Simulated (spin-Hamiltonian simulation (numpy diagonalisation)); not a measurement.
# Zero-field µSR signal of a muon near ¹H

Without an applied field, a muon's spin precesses in the fields of nearby nuclear moments. The curve is computed for a muon at rest with two ¹H nuclei on opposite sides, both 1.56 Å away, averaged over a powder.

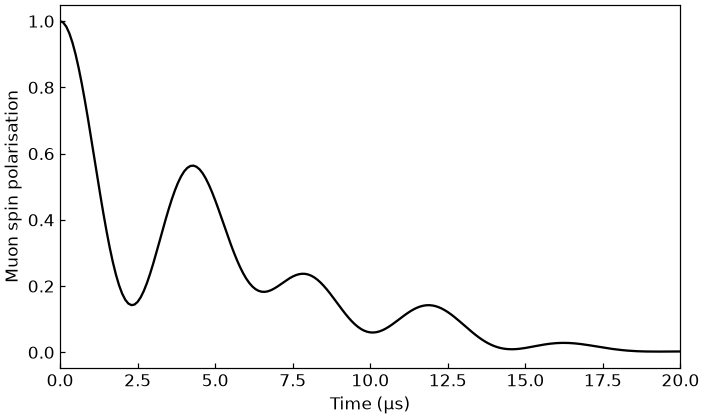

The polarisation first falls to 0.14 at 2.3 µs. The beat pattern contains several frequencies, the strongest near 0.24 and 0.17 MHz. They scale with the dipolar frequency (μ₀/4π) h γ_μ γ_n / r³, 0.101 MHz for the ¹H nuclei, and so with 1/r³: with all distances 1 % longer the oscillation would be about 3 % slower. For this arrangement of nuclei a share of 0.49 doesn't oscillate. The whole curve is multiplied by a slow Gaussian damping (0.16 µs⁻¹) that stands for all other nuclei, so it tends to zero at long times.
